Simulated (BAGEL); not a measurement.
# ZnB2H2O (SMILES [BH]1O[BH][Zn]1): HF/cc-pVDZ (density fitting with qzvpp-jkfit)

Aim: the electronic atomisation energy of ZnB2H2O at HF/cc-pVDZ (density fitting with qzvpp-jkfit), from 5 runs. 

The calculation is run with BAGEL 1.2.2.

24 further runs of the same task are left out: 5 that didn't finish, 19 set aside as unsound or not needed.

## Step 1: The structure to begin with

ZnB2H2O has 6 atoms, charge 0, and is taken as a singlet. As SMILES, `[BH]1O[BH][Zn]1`. The coordinates come from a PBE0-D4/def2-TZVP relaxation.

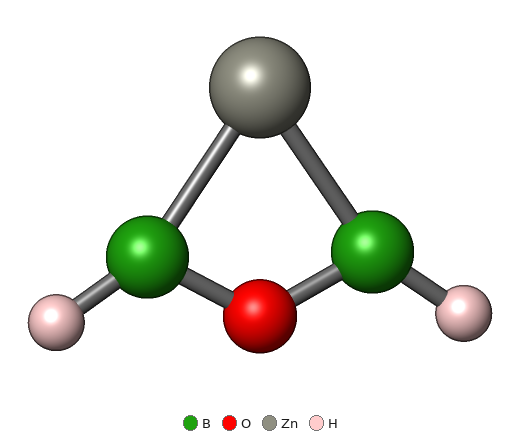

The structure, seen from a chosen angle (boron green, oxygen red, zinc grey, hydrogen pink).

## Step 2: A single-point energy at HF/cc-pVDZ (density fitting with qzvpp-jkfit)

The input, input.json:

```json
{ "bagel": [

{
  "title": "molecule",
  "basis": "cc-pvdz.json",
  "df_basis": "qzvpp-jkfit",
  "angstrom": true,
  "geometry": [
    { "atom": "B", "xyz": [      -0.627200,       0.542100,      -0.897500 ] },
    { "atom": "O", "xyz": [       0.285900,       0.514800,       0.146400 ] },
    { "atom": "B", "xyz": [       0.606500,      -0.629100,       0.862700 ] },
    { "atom": "Zn", "xyz": [      -0.811100,      -1.552300,      -0.460100 ] },
    { "atom": "H", "xyz": [      -0.822400,       1.590100,      -1.441800 ] },
    { "atom": "H", "xyz": [       1.410400,      -0.529500,       1.743900 ] }
  ]
},

{
  "title": "hf"
},

{
  "title": "print",
  "file": "orbitals.molden",
  "orbitals": true
}

]}
```

The basis set cc-pVDZ is read from a file made from the Basis Set Exchange's data (not shown).

Launch:

```console
$ BAGEL_NUM_THREADS=1 BAGEL input.json > input.out
```

Output:

```text
* using 1 threads per process

  ===============================================================
  ===============================================================

  *** Geometry ***

  { "atom" : "B", "xyz" : [     -1.185236,      1.024421,     -1.696029 ] },
  { "atom" : "O", "xyz" : [      0.540273,      0.972831,      0.276656 ] },
  { "atom" : "B", "xyz" : [      1.146119,     -1.188827,      1.630267 ] },
  { "atom" : "Zn", "xyz" : [     -1.532757,     -2.933422,     -0.869463 ] },
  { "atom" : "H", "xyz" : [     -1.554111,      3.004854,     -2.724607 ] },
  { "atom" : "H", "xyz" : [      2.665270,     -1.000610,      3.295493 ] },

  Number of auxiliary basis functions:      527

  Since a DF basis is specified, we compute 2- and 3-index integrals:
    o Being stored without compression. Storage requirement is 0.038 GB

  Number of basis functions:       95
  Number of electrons      :       50

    * METHOD: MOLECULE                             0.60

  *** RHF ***

  === Nuclear Repulsion ===
   181.9001827140

      * DIIS with orbital gradients will be used.

  === RHF iteration (cc-pvdz.json) ===
      0      -1902.96980793          0.01648944           0.12
      1      -1903.04060377          0.01730728           0.11
      2      -1903.19300188          0.00184016           0.12
[... 13 lines of this table left out ...]
     16      -1903.19785691          0.00000000           0.10
    * SCF iteration converged.

    * Permanent dipole moment:
           (    0.466520,     0.879166,     0.257916) a.u.

    * METHOD: HF                                   2.43

    * METHOD: PRINT                                0.02

  ===============================================================
```

It took 3.6 s on 1 thread of Intel Xeon Platinum 8259CL at 2.50GHz (Skylake/Cascade Lake), shared host; peak memory 0.15 GiB.

## Step 3: The B atom

The input, input.json:

```json
{ "bagel": [

{
  "title": "molecule",
  "basis": "cc-pvdz.json",
  "df_basis": "qzvpp-jkfit",
  "angstrom": true,
  "geometry": [
    { "atom": "B", "xyz": [    0.000000,    0.000000,    0.000000 ] }
  ]
},
{ "title": "uhf", "nopen": 1 },
{ "title": "print", "file": "orbitals.molden", "orbitals": true }

]}
```

The basis set cc-pVDZ is read from a file made from the Basis Set Exchange's data (not shown).

Run the same way, it converges to -24.52996 Eh (log not shown).

## Step 4: The H atom, same level

The input, input.json:

```json
{ "bagel" : [

{
  "title" : "molecule",
  "basis" : "cc-pvdz.json",
  "df_basis" : "qzvpp-jkfit",
  "angstrom" : true,
  "geometry" : [
    { "atom" : "H", "xyz" : [    0.000000,    0.000000,    0.000000 ] }
  ]
},
{ "title" : "uhf", "nopen" : 1 },
{ "title" : "print", "file" : "orbitals.molden", "orbitals" : true }

]}
```

The basis set cc-pVDZ is read from a file made from the Basis Set Exchange's data (not shown).

Run the same way, it converges to -0.49928 Eh (log not shown).

## Step 5: The O atom at the same level

The input, hf.json:

```json
{ "bagel" : [

{
  "title" : "molecule",
  "basis" : "cc-pvdz.json",
  "df_basis" : "qzvpp-jkfit",
  "angstrom" : "true",
  "geometry" : [
    { "atom" : "O", "xyz" : [    0.000000,    0.000000,    0.000000 ] }
  ]
},
{
  "title" : "uhf",
  "nopen" : 2
},
{
  "title" : "print",
  "file" : "orbitals.molden",
  "orbitals" : "true"
}

]}
```

The basis set cc-pVDZ is read from a file made from the Basis Set Exchange's data (not shown).

Run the same way, it converges to -74.79215 Eh (log not shown).

## Step 6: The Zn atom

The input, job.json:

```json
{ "bagel" : [

{
  "title" : "molecule",
  "basis" : "cc-pvdz.json",
  "df_basis" : "qzvpp-jkfit",
  "angstrom" : true,
  "geometry" : [
    { "atom" : "Zn", "xyz" : [    0.000000,    0.000000,    0.000000 ] }
  ]
},
{ "title" : "hf", "charge" : 0 },
{ "title" : "print", "file" : "orbitals.molden", "orbitals" : true }

]}
```

The basis set cc-pVDZ is read from a file made from the Basis Set Exchange's data (not shown).

Launch:

```console
$ BAGEL_NUM_THREADS=1 BAGEL job.json > job.out
```

Output:

```text
* using 1 threads per process

  ===============================================================
  ===============================================================

  *** Geometry ***

  { "atom" : "Zn", "xyz" : [      0.000000,      0.000000,      0.000000 ] },

  Number of auxiliary basis functions:      264

  Since a DF basis is specified, we compute 2- and 3-index integrals:
    o Being stored without compression. Storage requirement is 0.004 GB

  Number of basis functions:       43
  Number of electrons      :       30

    * METHOD: MOLECULE                             0.11

  *** RHF ***

  === Nuclear Repulsion ===
     0.0000000000

      * DIIS with orbital gradients will be used.

  === RHF iteration (cc-pvdz.json) ===
      0      -1777.84539676          0.00445654           0.01
      1      -1777.84533500          0.00465781           0.01
      2      -1777.84656720          0.00005284           0.01
      3      -1777.84656901          0.00000246           0.01
      4      -1777.84656901          0.00000007           0.01
      5      -1777.84656901          0.00000002           0.01
      6      -1777.84656901          0.00000000           0.01
    * SCF iteration converged.

    * Permanent dipole moment:
           (    0.000000,     0.000000,     0.000000) a.u.

    * METHOD: HF                                   0.28

    * METHOD: PRINT                                0.00

  ===============================================================
```

It took 0.64 s on 1 thread of Intel Xeon Platinum 8259CL at 2.50GHz (Skylake/Cascade Lake), shared host.

## Step 7: Summary of results

At HF/cc-pVDZ (density fitting with qzvpp-jkfit):

| quantity | value |
| --- | --- |
| molecule: total energy | -1903.19786 Eh |
| molecule: dipole moment | 2.61 D |
| molecule: HOMO energy | -7.82 eV |
| molecule: LUMO energy | 0.55 eV |
| molecule: HOMO–LUMO gap | 8.37 eV |
| B atom: total energy | -24.52996 Eh |
| B atom: dipole moment | 0.00 D |
| B atom: ⟨S²⟩ | 0.757 |
| H atom: total energy | -0.49928 Eh |
| H atom: dipole moment | 0.00 D |
| H atom: ⟨S²⟩ | 0.750 |
| O atom: total energy | -74.79215 Eh |
| O atom: dipole moment | 0.00 D |
| O atom: ⟨S²⟩ | 2.004 |
| Zn atom: total energy | -1777.84657 Eh |
| Zn atom: dipole moment | 0.00 D |
| Zn atom: HOMO energy | -7.95 eV |
| Zn atom: LUMO energy | 1.49 eV |
| Zn atom: HOMO–LUMO gap | 9.44 eV |
| electronic atomisation energy | 13.624 eV |

In words: Taking the molecule apart into free atoms costs 13.62 eV (314 kcal/mol), before zero-point energy and without spin-orbit coupling. Hartree–Fock lacks the correlation of the bonding pairs, which as a rule makes this value much too low; in minimal bases other errors can mask that.
